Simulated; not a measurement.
# S on Ta(110): change of the work function, part 2 of 4

Aim: the work function of Ta(110) at several coverages of S (hollow site), and the dipole that each adsorbate carries.

Plane-wave DFT, PBE, built-in PAW (set soft_1); PAW set soft_1.

So far: The structure; The clean slab.

## 2. The clean slab (continued)

Running mean over 2.341 Å of the planar mean; the ramp of the sawtooth is left out. The electron's electrostatic potential energy less the Fermi level by z:

```
z (Å)  electron's electrostatic potential energy less the Fermi level (eV)
    4                                                                 4.81
    6                                                                 4.62
    8                                                                -4.90
   10                                                                -9.65
   12                                                                -9.57
   14                                                                -9.87
   16                                                                -9.74
   18                                                                 3.18
   20                                                                 4.75
```

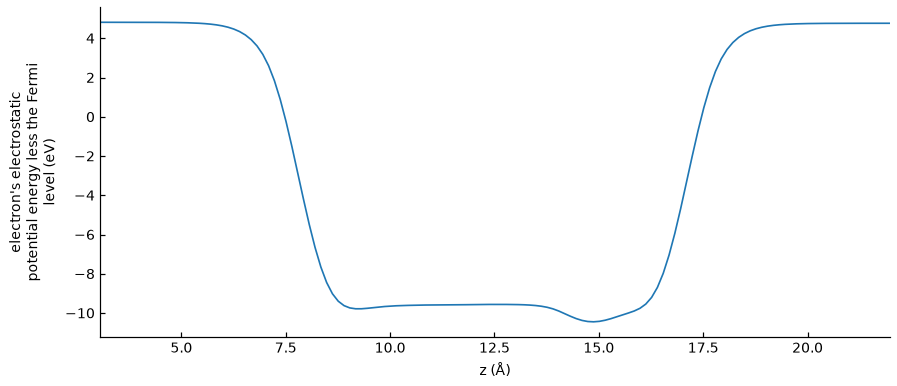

Electron's electrostatic potential energy less the Fermi level against z.

The relaxation took 3 steps and lowered the energy by 0.019 eV; the largest force on the free atoms ends at 0.018 eV/Å.

The work function of the upper face is 4.76 eV.

## 3. The covered slab, k-mesh 4×4×1, coverage 0.111 ML

System of this step: Ta36S (S/Ta(110)). The cell holds 37 atoms: 36 Ta and 1 S. Cell: a = 8.600 Å, b = 8.600 Å, c = 27.276 Å, α = 90.0°, β = 90.0°, γ = 70.5°. Vacuum lies along c.

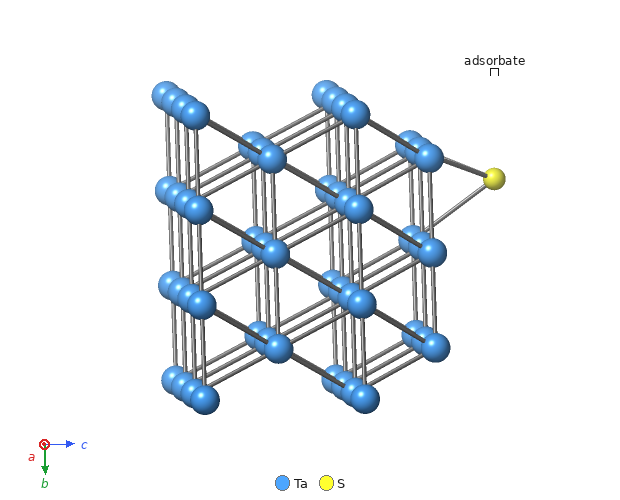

The cell of this step (tantalum blue, sulfur yellow). Some periodic images of atoms are drawn too.

The clean slab as it ended is repeated in the plane and the adsorbate is set on one face; the cell's size fixes the coverage, and the k-mesh shrinks with it to keep the sampling density about even. Adsorbate and upper layers relax, since the dipole depends on the height.

The input, input.yaml:

```yaml
crystal:
  lattice:
    - [7.0215703371, -4.965, 0.0]
    - [7.0215703371, 4.965, 0.0]
    - [0.0, 0.0, 27.2761277148]
  atoms:
    - { symbol: Ta, position: [0.0, 0.0, 0.3299588598] }
    - { symbol: Ta, position: [0.1666666667, 0.1666666667, 0.415767354] }
    - { symbol: Ta, position: [0.0, 0.0, 0.5016752484] }
    - { symbol: Ta, position: [0.1666666667, 0.1666666667, 0.5841390579] }
    - { symbol: Ta, position: [0.0, 0.3333333333, 0.3299588598] }
    - { symbol: Ta, position: [0.1666666667, 0.5, 0.415767354] }
    - { symbol: Ta, position: [0.0, 0.3333333333, 0.5016752484] }
    - { symbol: Ta, position: [0.1666666667, 0.5, 0.5841390579] }
    - { symbol: Ta, position: [0.0, 0.6666666667, 0.3299588598] }
    - { symbol: Ta, position: [0.1666666667, 0.8333333333, 0.415767354] }
    - { symbol: Ta, position: [0.0, 0.6666666667, 0.5016752484] }
    - { symbol: Ta, position: [0.1666666667, 0.8333333333, 0.5841390579] }
    - { symbol: Ta, position: [0.3333333333, 0.0, 0.3299588598] }
    - { symbol: Ta, position: [0.5, 0.1666666667, 0.415767354] }
    - { symbol: Ta, position: [0.3333333333, 0.0, 0.5016752484] }
    - { symbol: Ta, position: [0.5, 0.1666666667, 0.5841390579] }
    - { symbol: Ta, position: [0.3333333333, 0.3333333333, 0.3299588598] }
    - { symbol: Ta, position: [0.5, 0.5, 0.415767354] }
    - { symbol: Ta, position: [0.3333333333, 0.3333333333, 0.5016752484] }
    - { symbol: Ta, position: [0.5, 0.5, 0.5841390579] }
    - { symbol: Ta, position: [0.3333333333, 0.6666666667, 0.3299588598] }
    - { symbol: Ta, position: [0.5, 0.8333333333, 0.415767354] }
    - { symbol: Ta, position: [0.3333333333, 0.6666666667, 0.5016752484] }
    - { symbol: Ta, position: [0.5, 0.8333333333, 0.5841390579] }
    - { symbol: Ta, position: [0.6666666667, 0.0, 0.3299588598] }
    - { symbol: Ta, position: [0.8333333333, 0.1666666667, 0.415767354] }
    - { symbol: Ta, position: [0.6666666667, 0.0, 0.5016752484] }
    - { symbol: Ta, position: [0.8333333333, 0.1666666667, 0.5841390579] }
    - { symbol: Ta, position: [0.6666666667, 0.3333333333, 0.3299588598] }
    - { symbol: Ta, position: [0.8333333333, 0.5, 0.415767354] }
    - { symbol: Ta, position: [0.6666666667, 0.3333333333, 0.5016752484] }
    - { symbol: Ta, position: [0.8333333333, 0.5, 0.5841390579] }
    - { symbol: Ta, position: [0.6666666667, 0.6666666667, 0.3299588598] }
    - { symbol: Ta, position: [0.8333333333, 0.8333333333, 0.415767354] }
    - { symbol: Ta, position: [0.6666666667, 0.6666666667, 0.5016752484] }
    - { symbol: Ta, position: [0.8333333333, 0.8333333333, 0.5841390579] }
    - { symbol: S, position: [0.28, 0.28, 0.6700411402] }
kpoints:
  mp_grid: { grid: [4, 4, 1] }
hamiltonian:
  xc: pbe
  pseudopotentials: { kind: paw, paw: { folder: soft_1 } }
scf:
  occupations: { method: fermi_dirac, width: 0.1 }
  convergence: { dr2_threshold: 1.0e-08 }
efield:
  axis: 3
  dipole_correction: true
  ramp_position: 0.97
  ramp_width: 0.06
relax:
  f_tol: 0.02
  max_steps: 60
  constraints:
    - { sites: [0, 1, 4, 5, 8, 9, 12, 13, 16, 17, 20, 21, 24, 25, 28, 29, 32, 33] }
output:
  write_potential: true
  write_density: true
  volumetric_format: npy
```

On the command line:

```sh
> dft run input.yaml --threads 4 --pin off --max-ram 16384MiB --backend cpu --events-out ev --progress --plain --runs-dir out
```

Numbers of over 12 decimals in the logs are rounded to 6 here.

Log:

```text
[...]
Crystal: 37 atoms, lattice volume = 1901.806 Å³
Basis set: ecut = 420 eV, 37261 PW (Γ), exchange–correlation on 120×120×384 points (8 copies of the dense FFT grid, shifted against one another)
Bands: 285, of which v1, the nominal top of the filled ones, is band 237 counted from 1 (236 counted from 0)
Symmetry: 2 space group operations
[...]
k-points: 7 of 16 (time reversal used)
[...]
SCF iter   1: F=—  HF=-358505.037851 eV  |F-HF|=—  |Δ(HF+E_count)|=         —  Δρ=3.88e-2  dr2=3.77e2  ethr=3.10e-3  p=0.000 e·Å  D=4.73e-7 V/Å  ΔV_dip=-0.00 eV  dr2_dipole=3.56e0  V_vac-E_F(+/−)=7.38/7.38 eV  ⟨swp⟩=11.9  Hψ=10528  notcnv=0  defer=1
[...]
SCF iter  11: F=-358480.244146 eV  HF=-358480.244146 eV  |F-HF|=3.10e-8  |Δ(HF+E_count)|=   1.64e-7  Δρ=5.81e-7  dr2=6.34e-9  ethr=2.11e-12  p=-0.143 e·Å  D=-1.37e-2 V/Å  ΔV_dip=0.37 eV  dr2_dipole=2.79e-10  V_vac-E_F(+/−)=5.18/4.81 eV  ⟨swp⟩=11.1  Hψ=15566  notcnv=0
SCF 1 converged in 11 iterations: F = -358480.244146 eV  dr2 = 6.34e-9
[...]
relax step   1: F+E_penalty+E_count = -358480.24414562 eV  Δ(F+E_penalty+E_count) = +0.000e0 eV  max|allowed force component| = 3.635e0 eV/Å  Δτ_max = 0.0000 Å  (11 SCF iters, accepted)
[...]
SCF iter   9: F=-358481.189547 eV  HF=-358481.189546 eV  |F-HF|=1.61e-8  |Δ(HF+E_count)|=   1.16e-7  Δρ=4.04e-7  dr2=7.69e-9  ethr=2.11e-12  p=-0.077 e·Å  D=-7.29e-3 V/Å  ΔV_dip=0.20 eV  dr2_dipole=1.75e-10  V_vac-E_F(+/−)=5.00/4.81 eV  ⟨swp⟩=9.3  Hψ=15833  notcnv=0
SCF 2 converged in 9 iterations: F = -358481.189547 eV  dr2 = 7.69e-9
[...]
relax step   2: F+E_penalty+E_count = -358481.18954651 eV  Δ(F+E_penalty+E_count) = -9.454e-1 eV  max|allowed force component| = 2.714e0 eV/Å  Δτ_max = 0.1949 Å  (9 SCF iters, accepted)
SCF iter   1: F=—  HF=-358481.680322 eV  |F-HF|=—  |Δ(HF+E_count)|=         —  Δρ=2.18e-3  dr2=2.80e-1  ethr=7.47e-4  p=-0.077 e·Å  D=-7.29e-3 V/Å  ΔV_dip=0.20 eV  dr2_dipole=1.41e-3  V_vac-E_F(+/−)=5.00/4.80 eV  ⟨swp⟩=7.6  Hψ=4841  notcnv=0  defer=4
[...]
SCF iter   9: F=-358481.634282 eV  HF=-358481.634282 eV  |F-HF|=2.50e-8  |Δ(HF+E_count)|=   3.99e-8  Δρ=3.62e-7  dr2=5.69e-9  ethr=2.11e-12  p=-0.021 e·Å  D=-1.98e-3 V/Å  ΔV_dip=0.05 eV  dr2_dipole=4.90e-11  V_vac-E_F(+/−)=4.86/4.80 eV  ⟨swp⟩=10.9  Hψ=14679  notcnv=0
SCF 3 converged in 9 iterations: F = -358481.634282 eV  dr2 = 5.69e-9
relax step   3: F+E_penalty+E_count = -358481.63428154 eV  Δ(F+E_penalty+E_count) = -4.447e-1 eV  max|allowed force component| = 8.488e-1 eV/Å  Δτ_max = 0.1950 Å  (9 SCF iters, accepted)
[...]
relax step   4: F+E_penalty+E_count = -358481.79332626 eV  Δ(F+E_penalty+E_count) = -1.590e-1 eV  max|allowed force component| = 5.368e-1 eV/Å  Δτ_max = 0.1985 Å  (9 SCF iters, accepted)
[...]
relax step   5: F+E_penalty+E_count = -358481.88199254 eV  Δ(F+E_penalty+E_count) = -8.867e-2 eV  max|allowed force component| = 3.480e-1 eV/Å  Δτ_max = 0.1950 Å  (9 SCF iters, accepted)
[...]
relax step   6: F+E_penalty+E_count = -358481.93763561 eV  Δ(F+E_penalty+E_count) = -5.564e-2 eV  max|allowed force component| = 1.631e-1 eV/Å  Δτ_max = 0.2000 Å  (9 SCF iters, accepted)
[...]
relax step   7: F+E_penalty+E_count = -358481.95446233 eV  Δ(F+E_penalty+E_count) = -1.683e-2 eV  max|allowed force component| = 4.811e-2 eV/Å  Δτ_max = 0.1914 Å  (9 SCF iters, accepted)
SCF iter   1: F=—  HF=-358481.955655 eV  |F-HF|=—  |Δ(HF+E_count)|=         —  Δρ=3.01e-4  dr2=5.47e-3  ethr=2.75e-6  p=0.002 e·Å  D=1.93e-4 V/Å  ΔV_dip=-0.01 eV  dr2_dipole=3.09e-4  V_vac-E_F(+/−)=4.80/4.81 eV  ⟨swp⟩=2.1  Hψ=3180  notcnv=0  defer=5
[...]
SCF iter   7: F=-358481.955473 eV  HF=-358481.955473 eV  |F-HF|=2.10e-8  |Δ(HF+E_count)|=   3.88e-8  Δρ=3.06e-7  dr2=3.76e-9  ethr=2.11e-12  p=0.001 e·Å  D=1.40e-4 V/Å  ΔV_dip=-0.00 eV  dr2_dipole=1.44e-10  V_vac-E_F(+/−)=4.80/4.81 eV  ⟨swp⟩=10.7  Hψ=15204  notcnv=0
SCF 8 converged in 7 iterations: F = -358481.955473 eV  dr2 = 3.76e-9
relax step   8: F+E_penalty+E_count = -358481.95547294 eV  Δ(F+E_penalty+E_count) = -1.011e-3 eV  max|allowed force component| = 4.259e-3 eV/Å  Δτ_max = 0.0104 Å  (7 SCF iters, accepted)
NSCF: frozen V_eff on 7 k-points
[...]
SCF converged after 7 iterations
Free energy (F): -358481.955473 eV
[...]
Internal energy: -358480.288837 eV  (E = F + TS)
E sigma→0 (E₀):  -358481.122155 eV
Entropy (-TS):   -1.666636 eV (-45.044 meV/atom)
Fermi energy:    3.424749 eV
Dipole field:    D = 0.000135 V/Å  (p = 0.001417 e·Å, saw-weighted, corrected)
Work function:   Φ+ = 4.8026 eV   Φ− = 4.8062 eV
[...]
--- Forces (eV/Å), atoms counted from 1 ---
  atom   1  Ta     0.01230092     0.00000000     0.37225741
  atom   2  Ta     0.04628268     0.00000000    -0.39628750
  atom   3  Ta     0.00193181     0.00000000     0.00184895
  atom   4  Ta    -0.00162294     0.00000000     0.00173498
  atom   5  Ta     0.00556516    -0.02408112     0.42614985
  atom   6  Ta     0.00006412    -0.00791906    -0.39005389
  atom   7  Ta    -0.00327877    -0.00094190     0.00260293
  atom   8  Ta     0.00078576     0.00037145     0.00116650
  atom   9  Ta    -0.00001747     0.01796774     0.40957006
  atom  10  Ta     0.00584659    -0.03500600    -0.38104825
  atom  11  Ta    -0.00115302     0.00176153    -0.00142916
  atom  12  Ta     0.00054246     0.00042157     0.00282178
  atom  13  Ta     0.00556516     0.02408112     0.42614985
  atom  14  Ta     0.00006412     0.00791906    -0.39005389
  atom  15  Ta    -0.00327877     0.00094190     0.00260293
  atom  16  Ta     0.00078576    -0.00037145     0.00116650
  atom  17  Ta     0.00001819     0.00000000     0.43711955
  atom  18  Ta    -0.04635854     0.00000000    -0.39542002
  atom  19  Ta     0.00000922     0.00000000    -0.00022109
  atom  20  Ta     0.00194579     0.00000000    -0.00039939
  atom  21  Ta    -0.00560384    -0.02396700     0.42638601
  atom  22  Ta    -0.00552556     0.03413077    -0.37985460
  atom  23  Ta    -0.00048533    -0.00023982     0.00141623
  atom  24  Ta     0.00281190    -0.00222692     0.00064819
  atom  25  Ta    -0.00001747    -0.01796774     0.40957006
  atom  26  Ta     0.00584659     0.03500600    -0.38104825
  atom  27  Ta    -0.00115302    -0.00176153    -0.00142916
  atom  28  Ta     0.00054246    -0.00042157     0.00282178
  atom  29  Ta    -0.00560384     0.02396700     0.42638601
  atom  30  Ta    -0.00552556    -0.03413077    -0.37985460
  atom  31  Ta    -0.00048533     0.00023982     0.00141623
  atom  32  Ta     0.00281190     0.00222692     0.00064819
  atom  33  Ta    -0.01207697     0.00000000     0.37256873
  atom  34  Ta     0.00000047     0.00000000    -0.62924804
  atom  35  Ta     0.00207817     0.00000000    -0.00098637
  atom  36  Ta    -0.00425925     0.00000000     0.00071703
  atom  37  S      0.00065661     0.00000000    -0.00043776
  max |Σ_I F_I| component: 1.02e-5 eV/Å
--- Band table (eV; the first three rows and the last of 7) ---
  k-point 0: bands = [... 233 lower, 3.3087, 3.3402, 3.3628, 3.3688, 3.3745, 3.4164, 3.4569, 3.6251, ... 44 higher]
  k-point 1: bands = [... 233 lower, 3.2777, 3.3117, 3.3182, 3.3883, 3.4824, 3.5365, 3.5796, 3.6101, ... 44 higher]
  k-point 2: bands = [... 233 lower, 3.2646, 3.3032, 3.3294, 3.4402, 3.4639, 3.4644, 3.4689, 3.4980, ... 44 higher]
  k-point 6: bands = [... 233 lower, 3.2570, 3.2644, 3.2697, 3.3823, 3.4077, 3.4356, 3.4362, 3.5238, ... 44 higher]
--- Relaxed structure (8 steps of the walk, 8 accepted, 0 SCFs on fresh bases) ---
  F+E_penalty+E_count = -358481.95547294 eV   max|allowed force component| = 4.259e-3 eV/Å
  atoms:
    - { symbol: Ta, position: [0.0, 0.0, 0.329959] }
    - { symbol: Ta, position: [0.1666666667, 0.1666666667, 0.415767354] }
    - { symbol: Ta, position: [0.000631479, 0.000631479, 0.501436] }
    - { symbol: Ta, position: [0.169196, 0.169196, 0.586171] }
    - { symbol: Ta, position: [0.0, 0.3333333333, 0.329959] }
    - { symbol: Ta, position: [0.1666666667, 0.5, 0.415767354] }
    - { symbol: Ta, position: [0.000223066, 0.333070, 0.502193] }
    - { symbol: Ta, position: [0.155525, 0.511092, 0.585294] }
    - { symbol: Ta, position: [0.0, 0.6666666667, 0.329959] }
    - { symbol: Ta, position: [0.166667, 0.833333, 0.415767354] }
    - { symbol: Ta, position: [-0.00210409, 0.668781, 0.500370] }
    - { symbol: Ta, position: [0.165773, 0.837558, 0.584104] }
    - { symbol: Ta, position: [0.3333333333, 0.0, 0.329959] }
    - { symbol: Ta, position: [0.5, 0.1666666667, 0.415767354] }
    - { symbol: Ta, position: [0.333070, 0.000223066, 0.502193] }
    - { symbol: Ta, position: [0.511092, 0.155525, 0.585294] }
    - { symbol: Ta, position: [0.3333333333, 0.3333333333, 0.329959] }
    - { symbol: Ta, position: [0.5, 0.5, 0.415767354] }
    - { symbol: Ta, position: [0.333335, 0.333335, 0.502501] }
    - { symbol: Ta, position: [0.497422, 0.497422, 0.586190] }
    - { symbol: Ta, position: [0.333333, 0.6666666667, 0.329959] }
    - { symbol: Ta, position: [0.5, 0.833333, 0.415767354] }
    - { symbol: Ta, position: [0.333622, 0.666449, 0.502199] }
    - { symbol: Ta, position: [0.500812, 0.829068, 0.584118] }
    - { symbol: Ta, position: [0.6666666667, 0.0, 0.329959] }
    - { symbol: Ta, position: [0.833333, 0.166667, 0.415767354] }
    - { symbol: Ta, position: [0.668781, -0.00210409, 0.500370] }
    - { symbol: Ta, position: [0.837558, 0.165773, 0.584104] }
    - { symbol: Ta, position: [0.6666666667, 0.333333, 0.329959] }
    - { symbol: Ta, position: [0.833333, 0.5, 0.415767354] }
    - { symbol: Ta, position: [0.666449, 0.333622, 0.502199] }
    - { symbol: Ta, position: [0.829068, 0.500812, 0.584118] }
    - { symbol: Ta, position: [0.6666666667, 0.6666666667, 0.329959] }
    - { symbol: Ta, position: [0.8333333333, 0.8333333333, 0.415767354] }
    - { symbol: Ta, position: [0.666013, 0.666013, 0.501458] }
    - { symbol: Ta, position: [0.833364, 0.833364, 0.583702] }
    - { symbol: S, position: [0.333262, 0.333262, 0.646520] }
```

It took 22 min on 4 threads of Arm Neoverse V1, shared host; peak memory 9.7 GiB; 88 min of CPU time.

Step by step:

```
step  energy less that of the first step (eV)  largest force component (eV/Å)
   1                                   0.0000                          3.6347
   2                                  -0.9454                          2.7145
   3                                  -1.3901                          0.8488
   4                                  -1.5492                          0.5368
   5                                  -1.6378                          0.3480
   6                                  -1.6935                          0.1631
   7                                  -1.7103                          0.0481
   8                                  -1.7113                          0.0043
```

The run keeps the 2 symmetry operations that it works with, so distortions that break them were not tested.

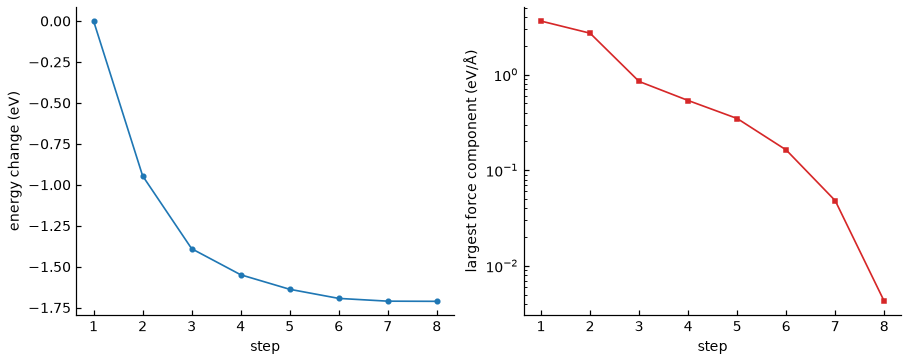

Energy and largest force along the relaxation.

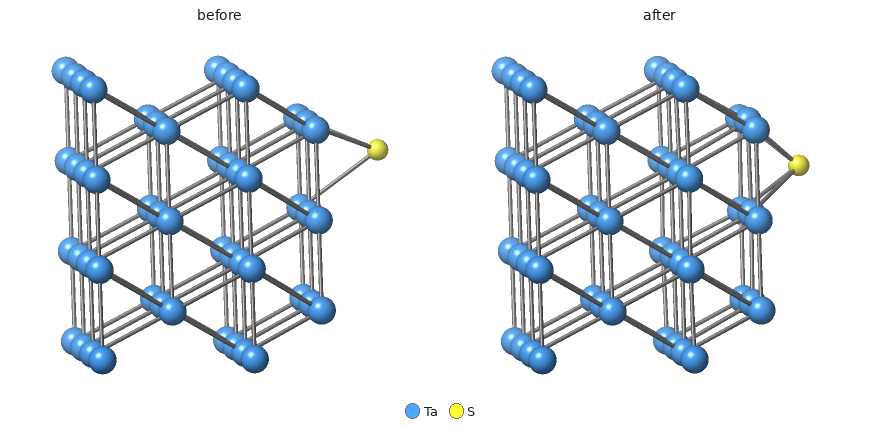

Before and after, at one scale.

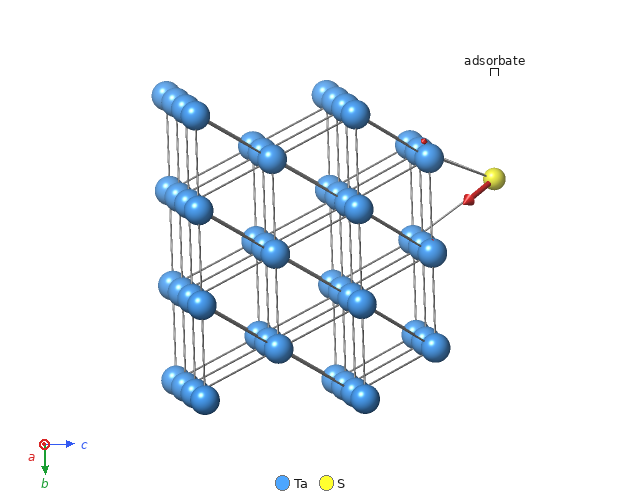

Displacements in the relaxation, exaggerated; the longest in the cell stands for 0.99 Å. Some periodic images of atoms are drawn too.

The atoms that moved most (Å):

```
atom      dx      dy      dz  length
 S37   0.748   0.000  -0.642   0.985
Ta16   0.000  -0.110   0.032   0.115
 Ta8   0.000   0.110   0.032   0.115
Ta20  -0.036   0.000   0.056   0.067
 Ta4   0.036   0.000   0.055   0.066
Ta27   0.000  -0.021  -0.036   0.041
Ta11   0.000   0.021  -0.036   0.041
Ta24  -0.024  -0.025  -0.001   0.035
```

Final coordinates:

```cif
data_structure
_symmetry_space_group_name_H-M 'P 1'
_symmetry_Int_Tables_number 1
_cell_length_a 8.5996
_cell_length_b 8.5996
_cell_length_c 27.2761
_cell_angle_alpha 90.000
_cell_angle_beta 90.000
_cell_angle_gamma 70.529
_cell_volume 1901.81
loop_
_atom_site_label
_atom_site_type_symbol
_atom_site_fract_x
_atom_site_fract_y
_atom_site_fract_z
_atom_site_occupancy
Ta1 Ta 0.00000 0.00000 0.32996 1
Ta2 Ta 0.16667 0.16667 0.41577 1
Ta3 Ta 0.00063 0.00063 0.50144 1
Ta4 Ta 0.16920 0.16920 0.58617 1
Ta5 Ta 0.00000 0.33333 0.32996 1
Ta6 Ta 0.16667 0.50000 0.41577 1
Ta7 Ta 0.00022 0.33307 0.50219 1
Ta8 Ta 0.15552 0.51109 0.58529 1
Ta9 Ta 0.00000 0.66667 0.32996 1
Ta10 Ta 0.16667 0.83333 0.41577 1
Ta11 Ta 0.99790 0.66878 0.50037 1
Ta12 Ta 0.16577 0.83756 0.58410 1
Ta13 Ta 0.33333 0.00000 0.32996 1
Ta14 Ta 0.50000 0.16667 0.41577 1
Ta15 Ta 0.33307 0.00022 0.50219 1
Ta16 Ta 0.51109 0.15552 0.58529 1
Ta17 Ta 0.33333 0.33333 0.32996 1
Ta18 Ta 0.50000 0.50000 0.41577 1
Ta19 Ta 0.33334 0.33334 0.50250 1
Ta20 Ta 0.49742 0.49742 0.58619 1
Ta21 Ta 0.33333 0.66667 0.32996 1
Ta22 Ta 0.50000 0.83333 0.41577 1
Ta23 Ta 0.33362 0.66645 0.50220 1
Ta24 Ta 0.50081 0.82907 0.58412 1
Ta25 Ta 0.66667 0.00000 0.32996 1
Ta26 Ta 0.83333 0.16667 0.41577 1
Ta27 Ta 0.66878 0.99790 0.50037 1
Ta28 Ta 0.83756 0.16577 0.58410 1
Ta29 Ta 0.66667 0.33333 0.32996 1
Ta30 Ta 0.83333 0.50000 0.41577 1
Ta31 Ta 0.66645 0.33362 0.50220 1
Ta32 Ta 0.82907 0.50081 0.58412 1
Ta33 Ta 0.66667 0.66667 0.32996 1
Ta34 Ta 0.83333 0.83333 0.41577 1
Ta35 Ta 0.66601 0.66601 0.50146 1
Ta36 Ta 0.83336 0.83336 0.58370 1
S37 S 0.33326 0.33326 0.64652 1
```

This step gave:

- energy at zero smearing: -358481.1222 eV
- work function, upper face: 4.803 eV
- dipole along the normal: 0.001417 e·Å

Running mean over 2.341 Å of the planar mean; the ramp of the sawtooth is left out. The electron's electrostatic potential energy less the Fermi level by z:

```
z (Å)  electron's electrostatic potential energy less the Fermi level (eV)
    4                                                                 4.80
    6                                                                 4.61
    8                                                                -4.90
   10                                                                -9.65
   12                                                                -9.57
   14                                                                -9.80
   16                                                                -9.88
   18                                                                 2.29
   20                                                                 4.77
   22                                                                 4.80
   24                                                                 4.80
```

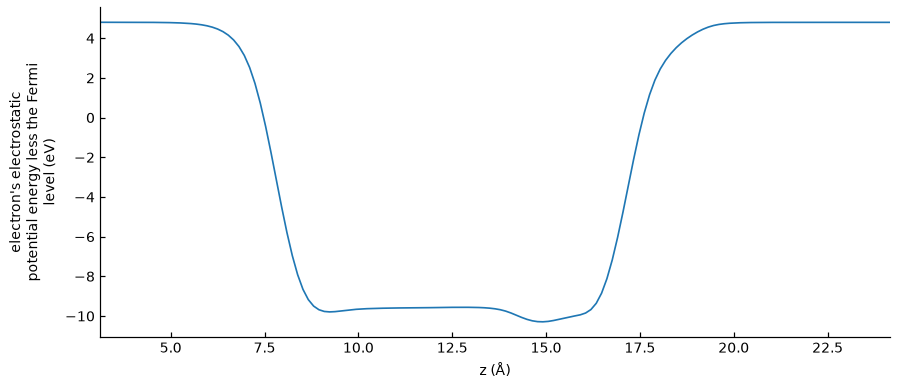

Electron's electrostatic potential energy less the Fermi level against z.

The relaxation took 8 steps and lowered the energy by 1.7 eV; the largest force on the free atoms ends at 0.0043 eV/Å.

The covered face has 4.80 eV, +0.04 eV against the clean one; the bare back face has moved by -0.01 eV, a measure of how thin the slab is.

(Part 2 of 4 ends here.)

[Logs are printed without paths, hosts, clocks, repeated set-up lines and the standing remarks that a program may print on its own settings, such as how far it seeks lower states.]

[Hosts, paths, dates, database ids (printed as entryN), source tags and the programs' standing remarks are cut or masked in the printed files.]

[Maps of the electrostatic potential energy from the program leave out the sawtooth potential of an applied field or a dipole correction, so their vacuum need not be flat; planar profiles and work functions include it.]
